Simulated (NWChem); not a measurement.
Single-point calculation, with input and output: CH₄F₂NSi

CH₄F₂NSi, multiplicity 4, SMILES [CH2][Si](N)(F)F, computed with HF/def2-SVP, UHF (NWChem 7.3.0).

The geometry is that of the parent species in another charge or spin state. The geometry comes from this level: PBE0-D4/def2-TZVP.

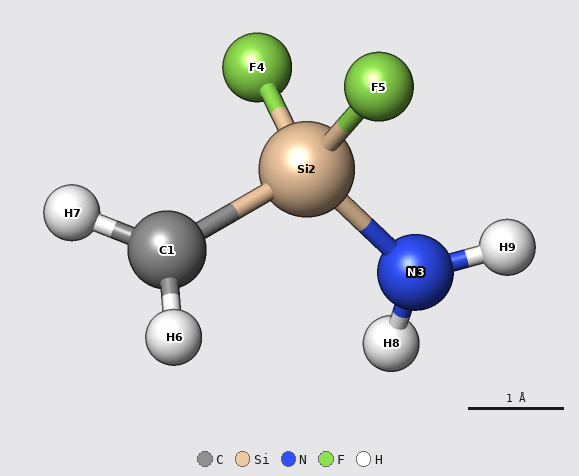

**Figure 1.** The input geometry (ball-and-stick view, seen at a tilt; atoms are numbered from 1 in the order of the input). Bond lengths as drawn: C–H 1.08 Å, C–Si 1.82 Å, F–Si 1.59 Å, H–N 1.01 Å and N–Si 1.69 Å.

## Input file
```python
from ase.io import read
from ase.calculators.nwchem import NWChem

molecule = read('ch4f2nsi.xyz')

calc = NWChem(
    label='ch4f2nsi',
    theory='scf',
    memory='2200 mb',
    basis='def2-SVP',
    basispar='spherical bse',
    scf={'nopen': '3', 'uhf': None, 'thresh': '1e-08', 'maxiter': '80', 'print': 'low'},
    task='energy',
)
molecule.calc = calc

print("Total energy (eV):", round(molecule.get_potential_energy(), 6))
```

## File ch4f2nsi.xyz
```
9
CH4F2NSi hf
C     -0.763100     1.160900    -0.667300
Si     0.513100    -0.062600    -0.222300
N      0.040900    -1.027100     1.079700
F      0.867500    -0.865400    -1.552600
F      1.891100     0.605000     0.209000
H     -1.341000     1.694200     0.079700
H     -0.975600     1.430100    -1.696400
H     -0.863600    -1.465700     1.112900
H      0.719500    -1.515700     1.640200
```

## File ch4f2nsi.nwi
```
title "ch4f2nsi"

permanent_dir ch4f2nsi

scratch_dir ch4f2nsi

start ch4f2nsi

geometry units angstrom nocenter noautosym noautoz
  C  -7.6310000000000000e-01 1.1609000000000000e+00 -6.6730000000000000e-01
  Si 5.1310000000000000e-01 -6.2600000000000003e-02 -2.2230000000000000e-01
  N  4.0899999999999999e-02 -1.0270999999999999e+00 1.0797000000000001e+00
  F  8.6750000000000005e-01 -8.6539999999999995e-01 -1.5526000000000000e+00
  F  1.8911000000000000e+00 6.0499999999999998e-01 2.0899999999999999e-01
  H  -1.3410000000000000e+00 1.6941999999999999e+00 7.9699999999999993e-02
  H  -9.7560000000000002e-01 1.4300999999999999e+00 -1.6963999999999999e+00
  H  -8.6360000000000003e-01 -1.4657000000000000e+00 1.1129000000000000e+00
  H  7.1950000000000003e-01 -1.5157000000000000e+00 1.6402000000000001e+00
end

memory 2200 mb

basis spherical bse noprint
   * library def2-SVP
end

scf
  nopen 3
  uhf
  thresh 1e-08
  maxiter 80
  print low
end

task scf energy
```

Launch command:
```bash
export ASE_NWCHEM_COMMAND="nwchem PREFIX.nwi > PREFIX.nwo"
python run.py
```

## Output
```
Total energy (eV): -15837.453387
```

## Summary

```csv
quantity,value
outcome,converged
total energy,−582.015682 hartree
basis functions,94
⟨S²⟩,3.766
hardware,"1 thread of AMD EPYC (Zen 5), 32 GiB of memory available, shared host"
wall time,16 s
peak memory,0.1 GiB
```
